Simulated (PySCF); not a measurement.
## SiO: core-level calculation

SiO, computed with delta-SCF UKS CAM-B3LYP, pcX-2 on the ionised atom, pcseg-1 elsewhere, spin-free X2C (PySCF 2.14.0).

Figures and captions count atoms from 1; the log counts them from 0 in places.

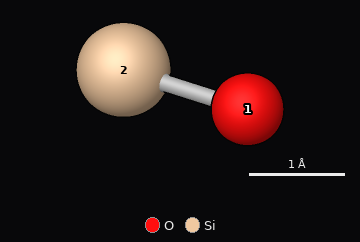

**Figure 1.** The structure as given in the input (ball-and-stick view, seen at a tilt; atoms are numbered from 1 in the order of the input).

## Input file
```
{"job": {"kind": "xps", "xc": "CAM-B3LYP"}, "charge": 0, "multiplicity": 1}
O     -0.693810    -0.300544     0.062352
Si     0.711322     0.271712    -0.074446
```

The first line tells a small driver script what to run in PySCF; the rest is the geometry in Å.

Run on 1 CPU thread, shared host.

Launched with:
```bash
OMP_NUM_THREADS=1 python <driver script> task.json out
```

## What the program printed
```
ground state, core basis on atom 0 (O), 63 functions
  cycle   1  E = -365.09016943  |g| = 1.06e+00
  cycle   2  E = -363.47919512  |g| = 2.71e+00
  cycle   3  E = -365.32726927  |g| = 1.00e-01
  cycle   4  E = -365.33086750  |g| = 2.68e-02
  cycle   5  E = -365.33101690  |g| = 7.13e-03
  cycle   6  E = -365.33102850  |g| = 1.51e-03
  cycle   7  E = -365.33102851  |g| = 3.04e-04
  E(ground) = -365.33074181 Eh
hole in O 1s of atom 0
  cycle   1  E = -344.75642900  |g| = 2.24e+00
  cycle   2  E = -344.63975057  |g| = 2.03e+00
  cycle   3  E = -345.58534872  |g| = 2.21e-01
  cycle   4  E = -345.59742251  |g| = 1.95e-02
  cycle   5  E = -345.59758575  |g| = 4.30e-03
  cycle   6  E = -345.59760577  |g| = 1.56e-03
  cycle   7  E = -345.59760852  |g| = 3.15e-04
  E(ion) = -345.59743138 Eh   <S^2> = 0.7602   hole on atom = 1.000   binding energy = 536.971 eV
ground state, core basis on atom 1 (Si), 74 functions
  cycle   1  E = -365.37250650  |g| = 1.79e-01
  cycle   2  E = -365.37263191  |g| = 3.84e-02
  cycle   3  E = -365.37244424  |g| = 4.33e-02
  cycle   4  E = -365.37275117  |g| = 1.25e-02
  cycle   5  E = -365.37278037  |g| = 2.50e-04
  cycle   6  E = -365.37278040  |g| = 7.21e-05
  E(ground) = -365.37279951 Eh
hole in Si 1s of atom 1
  cycle   1  E = -296.43728487  |g| = 4.38e+00
  cycle   2  E = -296.67312796  |g| = 2.03e+00
  cycle   3  E = -296.66545948  |g| = 1.39e+00
  cycle   4  E = -297.43643500  |g| = 2.40e-01
  cycle   5  E = -297.45680230  |g| = 1.76e-02
  cycle   6  E = -297.45690526  |g| = 2.68e-03
  cycle   7  E = -297.45692005  |g| = 2.22e-03
  cycle   8  E = -297.45692836  |g| = 1.19e-03
  cycle   9  E = -297.45694149  |g| = 1.05e-03
  cycle  10  E = -297.45694571  |g| = 1.52e-04
  E(ion) = -297.45695503 Eh   <S^2> = 0.7556   hole on atom = 1.000   binding energy = 1848.084 eV
hole in Si 2p of atom 1
  cycle   1  E = -361.09070845  |g| = 1.21e+00
  cycle   2  E = -361.10293712  |g| = 9.67e-01
  cycle   3  E = -361.19056119  |g| = 6.73e-01
  cycle   4  E = -361.36645601  |g| = 1.76e-02
  cycle   5  E = -361.36654101  |g| = 7.68e-03
  cycle   6  E = -361.36657349  |g| = 1.56e-03
  cycle   7  E = -361.36657724  |g| = 8.65e-04
  cycle   8  E = -361.36658069  |g| = 5.06e-04
  cycle   9  E = -361.36658239  |g| = 2.71e-04
  E(ion) = -361.36661620 Eh   <S^2> = 0.7525   hole on atom = 1.003   binding energy = 109.014 eV
  2p3/2 = 108.931 eV   2p1/2 = 109.571 eV
```

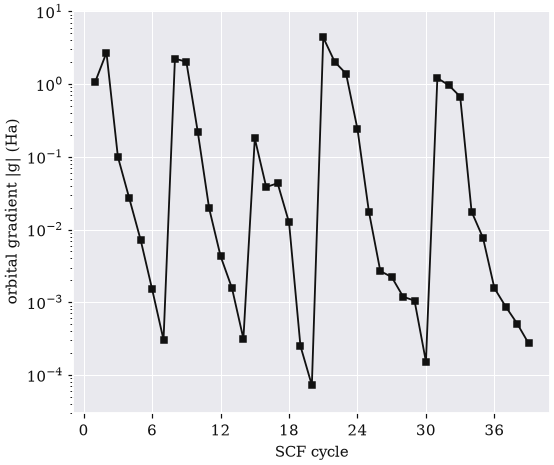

**Figure 2.** Convergence of the self-consistent field: orbital gradient |g| against the SCF cycle. All cycles printed in the log are drawn one after another.

## Key numbers

- outcome: converged
- wall time: 4.7 s
- peak memory: 0.3 GiB

Hardware used: one thread of Arm Neoverse N1. The machine was shared with other jobs.
